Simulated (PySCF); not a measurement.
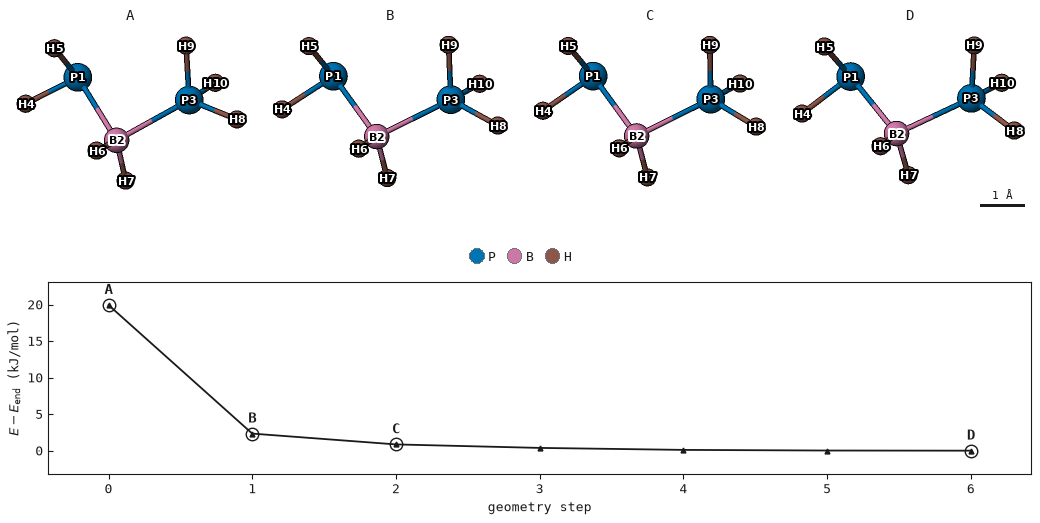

Frames of a relaxation of BP₂H₇, marked on the history of the run. Style: ball-and-stick. Shown at a tilt.

The start comes from GFN2-xTB. Its atoms were then displaced at random by about 0.01 Å.

Level of theory: PySCF 2.14.0, density-fitted response routines, PBE0-D3(BJ)/def2-SVP geometry optimisation, gas phase. 

### Describe the path.

The largest move after the best rigid fit is that of H8, 0.26 Å. Largest moves by element: H 0.26 Å, P 0.17 Å, B 0.16 Å. Among the contacts that change: P3–H8 1.356 → 1.417 Å, P1–H4 1.384 → 1.426 Å, P3–H9 1.379 → 1.417 Å, B2–H6 1.184 → 1.218 Å. Among the angles between lasting bonds that change: P1–B2–P3 95.7° → 105.4°, B2–P3–H8 127.2° → 117.9°, P3–B2–H7 107.2° → 101.7°. The energy falls by 19.9 kJ/mol in 6 geometry steps. The run took 17 s on 1 thread of Arm Neoverse V1, with other jobs on the host. From step 0 to 1: H atoms move most (0.16 Å), energy −17.6 kJ/mol. From step 1 to 2: H8 moves most (0.05 Å), energy −1.48 kJ/mol. From step 2 to 6: H9 moves most (0.12 Å), energy −0.86 kJ/mol.

```
step  E − E(0), kJ/mol
   0              0.00
   1            -17.60
   2            -19.08
   3            -19.55
   4            -19.83
   5            -19.91
   6            -19.93
```
